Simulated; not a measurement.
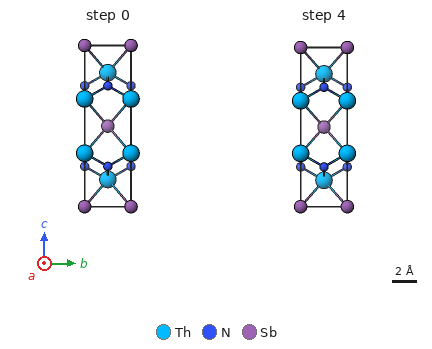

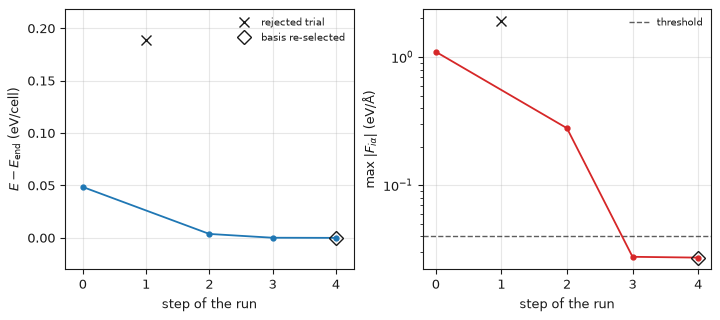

First and last geometry of a relaxation of a crystal of Th2SbN2 (built on the La2O2Te type) (coarse preliminary run), with the history of the run. A ball-and-stick model of the conventional cell (2 times the calculation's cell), seen along the a axis. Lengths and directions refer to the drawn axes.

Case: volume 22.148 Å^3/atom.

The calculation used an electronic-structure code, DFT PBEsol, scalar-relativistic, plane waves, PAW. Settings: plane-wave cutoff 420 eV; k-point mesh 6 × 6 × 6; occupations gaussian; smearing width 0.05 eV; no spin polarisation; cell relaxed at fixed volume; force threshold 0.04 eV/Å; at most 40 steps.

### What do the curves and the structures tell?

It converged. The largest moves relative to the cell, 0.041 Å, are those of Th atoms. N and Sb stay in place. The drawn cell changes at constant volume: a = b 3.995 → 4.020 Å (+0.6 %), c 13.880 → 13.705 Å (−1.3 %). Among the contacts that change: Sb–Th 3.667 → 3.637 Å, N–Th 2.295 → 2.320 Å. The space group stays I4/mmm (No. 139). After 2 accepted moves (4 points after the start) the energy has fallen by 48.6 meV per cell of the calculation. The largest force component goes from 1.1 to 0.027 eV/Å. The pressure goes from 1.94 to −0.94 GPa. The line search rejected the trial step at point 1 of the run, counted from 0. At 1 point the geometry stayed and the basis and grid were re-selected for the new cell (energy shift of 0.1 meV per cell of the calculation at most each time).

Timing: a run of the PBEsol fixed-volume relaxation behind this (5 atoms in its input) took 10 s on 4 threads of Arm Neoverse V2, with a peak memory of 0.5 GiB. The command was `dft run input.yaml --threads 4 --pin off --max-ram 8192MiB --backend cpu --events-out ev --progress --plain --runs-dir out`. The host was shared, and the program was a development build.
